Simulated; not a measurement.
System: BP (slab), 2 atoms in the cell, honeycomb type.

```cif
data_structure
_symmetry_space_group_name_H-M 'P 1'
_symmetry_Int_Tables_number 1
_cell_length_a 3.2058
_cell_length_b 3.2058
_cell_length_c 28.0000
_cell_angle_alpha 90.000
_cell_angle_beta 90.000
_cell_angle_gamma 120.000
_cell_volume 249.21
loop_
_atom_site_label
_atom_site_type_symbol
_atom_site_fract_x
_atom_site_fract_y
_atom_site_fract_z
_atom_site_occupancy
B1 B 0.33333 0.66667 0.50000 1
P1 P 0.66667 0.33333 0.50000 1
```

Method: DFT PBE+D3(BJ), spin-orbit coupling, plane waves, PAW, 12×12×1 k mesh, 420 eV cutoff.

What does the potential across the slab give for the band edges against vacuum?

From the vacuum level at the right face the ionisation potential is 5.11 eV and the electron affinity 4.22 eV; the left face gives the same. The slab's gap, their difference before rounding, is 0.89 eV. The two vacuum levels agree, so the slab has no net dipole along its normal. It is one flat layer of atoms in a cell 28.0 Å high.

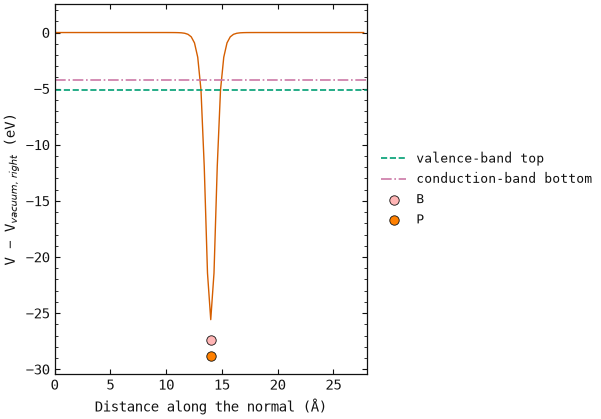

Plane-averaged electrostatic potential energy of an electron across the slab; circles at the bottom mark the heights of the atoms.

Time and hardware: the PBE+D3(BJ) single point with spin-orbit coupling behind this (2 atoms in its input) took 38 s of wall time on one thread of Intel Xeon Platinum 8488C (Sapphire Rapids), with a peak memory of 0.69 GiB. The host was shared with other jobs. The program was a development build.
